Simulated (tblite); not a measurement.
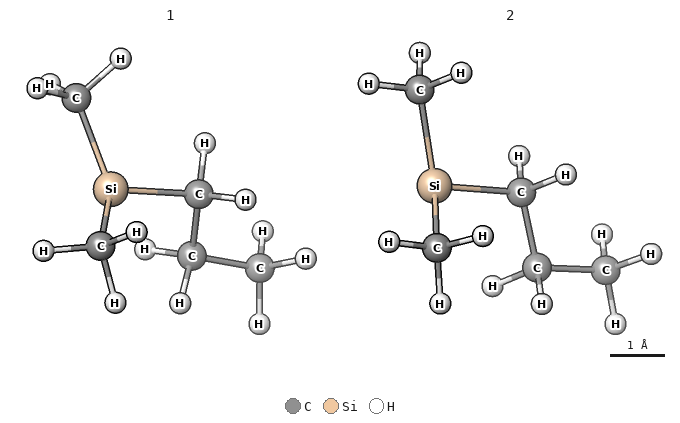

Two geometries of C5H13Si (multiplicity 2), drawn at one scale. One is the start of a relaxation, the other its converged end. A ball-and-stick model, seen from a free direction.

The calculation used tblite 0.8.0, GFN2-xTB geometry optimisation, gas phase. 

### Which of the two is the end point?

Structure 2 is the relaxed one. The largest moves after the best rigid fit, 0.90 Å, are those of H atoms. Largest moves by element: H 0.90 Å, C 0.49 Å, Si 0.37 Å. Near-neighbour distances that change, for instance: C–Si 1.832 → 1.908 Å, C–Si 1.853 → 1.914 Å, C–H 1.138 → 1.085 Å, C–H 1.114 → 1.092 Å. Among the angles between lasting bonds that change: C–C–Si 104.8° → 113.5°, Si–C–H 116.3° → 109.3°, C–Si–C 116.4° → 110.1°. Among other motions, groups turn about C–Si by about 35°, C–Si by about 35°, C–C by about 20°. The energy falls by 62.8 kJ/mol in 135 geometry steps. Cost: 0.78 s on 1 thread of Arm Neoverse V2, with other jobs on the host.
